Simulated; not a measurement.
# Zr3O: a closer look at a trial structure

Aim: for this structure of Zr3O, compute bands, density of states and charges, tighten the relaxation and compute its phonons.

Computed with an electronic-structure code (DFT PBE, scalar-relativistic, plane waves, PAW, unless a step's input says otherwise).

1 further run of the same task is left out (set aside as unsound or not needed).

**1. Starting point**

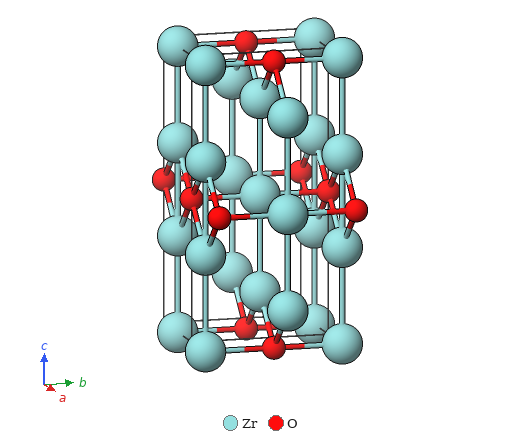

Start, viewed slightly off an axis; zirconium light teal, oxygen red. 2×1×1 cells are drawn. Atoms on the faces are drawn again on the opposite ones. The cell drawn here is the conventional one.

Coordinates:

```cif
data_structure
_symmetry_space_group_name_H-M 'Immm'
_symmetry_Int_Tables_number 71
_cell_length_a 3.2859
_cell_length_b 4.6276
_cell_length_c 9.4993
_cell_angle_alpha 90.000
_cell_angle_beta 90.000
_cell_angle_gamma 90.000
_cell_volume 144.44
loop_
_atom_site_label
_atom_site_type_symbol
_atom_site_symmetry_multiplicity
_atom_site_Wyckoff_symbol
_atom_site_fract_x
_atom_site_fract_y
_atom_site_fract_z
_atom_site_occupancy
Zr1 Zr 4 j 0.50000 0.00000 0.66251 1
Zr2 Zr 2 b 0.50000 0.00000 0.00000 1
O1 O 2 c 0.50000 0.50000 0.00000 1
```

It is the end of an earlier relaxation with the same method, from a generated guess; it is a trial structure. At a tolerance of 0.05 Å it has space group Immm (No. 71); it has 18.06 Å³/atom, an uncorrected energy of -1.33 eV/atom over the elements.

**2. Electronic structure at the relaxed geometry**

Contents of input.yaml:

```yaml
crystal:
  lattice:
    - [-1.6429472, 2.3137953, 4.7496726]
    - [1.6429472, -2.3137953, 4.7496726]
    - [1.6429472, 2.3137953, -4.7496726]
  atoms:
    - { symbol: Zr, position: [0.662514, 0.162514, 0.5] }
    - { symbol: Zr, position: [0.337486, 0.837486, 0.5] }
    - { symbol: Zr, position: [0.0, 0.5, 0.5] }
    - { symbol: O, position: [0.5, 0.5, 0.0] }
basis:
  ecutwfc: 420
kpoints:
  mp_grid: { grid: [18, 18, 18] }
  band_path:
    path:
      - [[0.0, 0.0, 0.0], [0.5, 0.5, -0.5], [0.27991299, 0.72008701, -0.27991299]]
      - [[-0.27991299, 0.27991299, 0.27991299], [0.0, 0.0, 0.0], [0.30932839, -0.30932839, 0.30932839]]
      - [[0.69067161, 0.30932839, -0.30932839], [0.5, 0.5, -0.5]]
      - [[0.0, 0.0, 0.0], [0.0, 0.5, 0.0], [0.25, 0.25, 0.25], [0.5, 0.0, 0.0], [0.0, 0.0, 0.0], [0.0, 0.0, 0.5], [0.25, 0.25, 0.25]]
    npoints: 14
hamiltonian:
  xc: pbe
scf:
  occupations: { method: gaussian, width: 0.1 }
  n_extra_bands: 10
output:
  forces: true
  stress: true
  eigenvalues: true
  populations: true
  dos: { projected: true, de: 0.02, nscf_kmesh: { grid: [22, 22, 22] } }
  bader: true
  write_density: true
  write_potential: true
  elf: true
  volumetric_format: npy
```

Launch:

```bash
$ dft run input.yaml --threads 1 --pin off --max-ram 3072MiB --backend cpu --events-out ev --progress --plain --runs-dir out
```

Output, cut to the lines that bear on the results:

```text
Warning: RAYON_NUM_THREADS=1 ignored (pool sized by the plan → 1); use --threads N
scf.n_extra_bands = 10 over 21 filled bands (N_el = 42.0): the run solves 31 bands
[...]
Pseudopotentials: kind: paw
Pseudopotential: Zr, paw, valence charge 12, recommended cutoff 420 eV (normal), Zr.paw
Pseudopotential: O, paw, valence charge 6, recommended cutoff 420 eV (normal), O.paw
Functional definition: PBE
[...]
Crystal: 4 atoms, lattice volume = 72.222 Å³
Basis set: ecut = 420 eV, 1449 PW (Γ), exchange–correlation on 80×80×80 points (8 copies of the dense FFT grid, shifted against one another)
Bands: 31, of which v1, the nominal top of the filled ones, is band 21 counted from 1 (20 counted from 0)
Symmetry: 8 space group operations
[...]
  atom   3  Zr     0.00000000     0.00000000     0.00000000
  atom   4  O      0.00000000     0.00000000     0.00000000
[...]
--- Stress (GPa, compression-positive) ---
       -0.002252       0.000000       0.000000
        0.000000       0.016997       0.000000
        0.000000       0.000000       0.009347
  P = ⅓ Tr σ = 0.0080 GPa (0.080 kbar)
--- Band table (eV; the first three rows and the last of 865) ---
[...]
--- Löwdin populations: 4 sites ---
  site symbol       q [e]
     0     Zr     11.7045
     1     Zr     11.7045
     2     Zr     11.7489
     3      O      6.5678
  spilling = 0.006532 (of n_electrons = 42.000000)
--- Bader charges: 4 sites ---
  site symbol  charge [e]  shift [e]
     0     Zr      0.5468     0.0003
     1     Zr      0.5468     0.0003
     2     Zr      0.4095     0.0004
     3      O     -1.5031     0.0009
  estimated error of the sums over rays = 6.6e-4 e
```

It took 4.2 min on 1 thread of Arm Neoverse V2, shared host; peak memory 2.2 GiB.

Site by site:

```tsv
atom	Löwdin electrons	Bader charge (e)	Bader volume (Å³)
Zr1	11.70	+0.55	20.4
Zr2	11.70	+0.55	20.4
Zr3	11.75	+0.41	21.0
O4	6.57	-1.50	10.4
```

The Löwdin counts miss 0.27 of the 42 electrons, which the atomic orbitals do not span, so they are no charges.

bands.tsv at the labelled points (eV, zero at the Fermi level; the bands nearest the Fermi level):

```tsv
point	band 18	band 19	band 20	band 21	band 22	band 23	band 24	band 25
Γ	-1.58	-1.02	-0.14	0.35	0.44	0.80	0.94	1.57
X	-2.47	-2.31	-0.49	-0.02	0.11	1.16	1.70	1.83
F2	-2.19	-2.03	-1.71	-0.59	0.34	1.63	2.89	3.29
Σ0	-2.19	-2.03	-1.71	-0.59	0.34	1.63	2.89	3.29
Γ	-1.58	-1.02	-0.14	0.35	0.44	0.80	0.94	1.57
Y0	-1.78	-1.55	-1.48	0.21	0.77	0.86	1.85	1.92
U0	-1.78	-1.55	-1.48	0.21	0.77	0.86	1.85	1.92
X	-2.47	-2.31	-0.49	-0.02	0.11	1.16	1.70	1.83
Γ	-1.58	-1.02	-0.14	0.35	0.44	0.80	0.94	1.57
R	-2.49	-1.67	-1.45	-0.42	-0.18	1.53	2.44	2.94
W	-1.40	-1.23	-0.75	-0.22	-0.06	0.53	1.65	2.31
S	-1.75	-1.55	-0.95	-0.32	0.68	1.02	1.37	1.52
Γ	-1.58	-1.02	-0.14	0.35	0.44	0.80	0.94	1.57
T	-1.25	-1.19	-0.60	-0.47	-0.13	0.20	2.19	2.23
W	-1.40	-1.23	-0.75	-0.22	-0.06	0.53	1.65	2.31
```

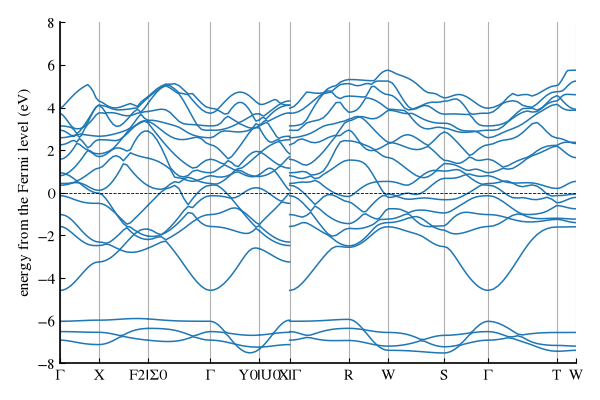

Bands along the path. Deeper bands lie below the window drawn.

Counts of states by energy window (eV from the Fermi level), total and by projection:

```
from  to  total  Zr 5s  Zr 4d  O 2p
  -7  -6   4.02   0.14   0.67  3.08
  -6  -5   0.14   0.00   0.02  0.12
  -5  -4   0.07   0.05   0.01  0.00
  -4  -3   0.44   0.27   0.11  0.02
  -3  -2   1.73   0.55   1.06  0.06
  -2  -1   4.54   0.46   3.78  0.12
  -1   0   3.22   0.19   2.77  0.08
   0   1   3.44   0.14   3.07  0.07
   1   2   3.24   0.11   2.88  0.12
   2   3   3.59   0.12   3.14  0.14
```

The solved bands begin to run out at 3.9 eV, so nothing above is shown.

Below -7 eV lie 28 or so more states.

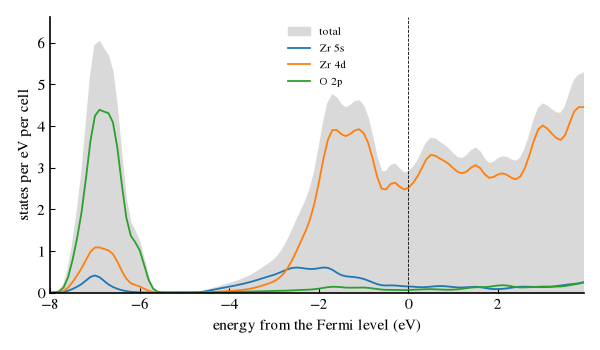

Total and projected density of states, smoothed over about 0.40 eV.

Axes a, b and c in the maps are those of this run's conventional cell (a, b, c = 3.286, 4.628, 9.499 Å).

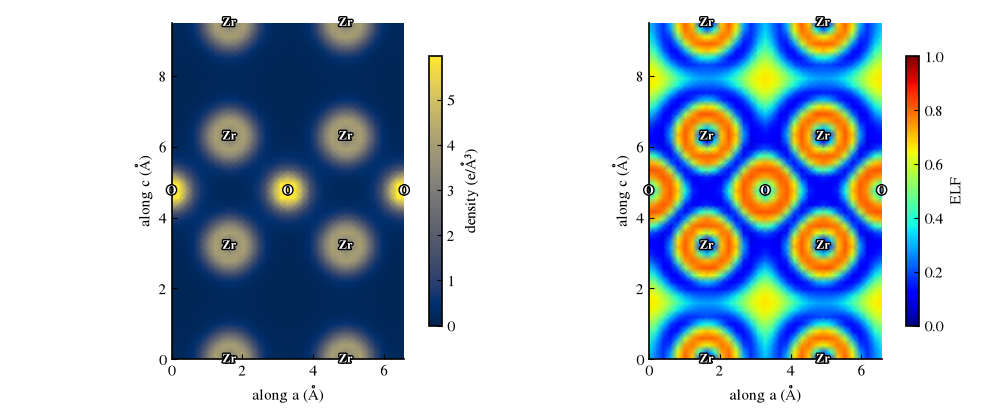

Density (left) and ELF (right) in a lattice plane of the grid's cell (edges 3.29 and 9.50 Å, at 0.000 of the third edge), which holds Zr and O. Only atoms in the plane are labelled; the density scale stops at 5.96 e/Å³. Both are smooth fields of the valence electrons: close to the nuclei they are not physical.

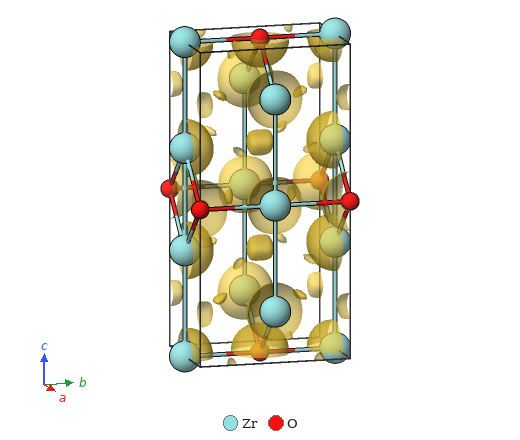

Surface of ELF = 0.61, drawn in one cell.

The highest ELF values outside the cores: 0.82 in the shell around O, 0.6 Å from O; 0.67 between the atoms, 2.3 Å from Zr.

[end of part 1 of 3]
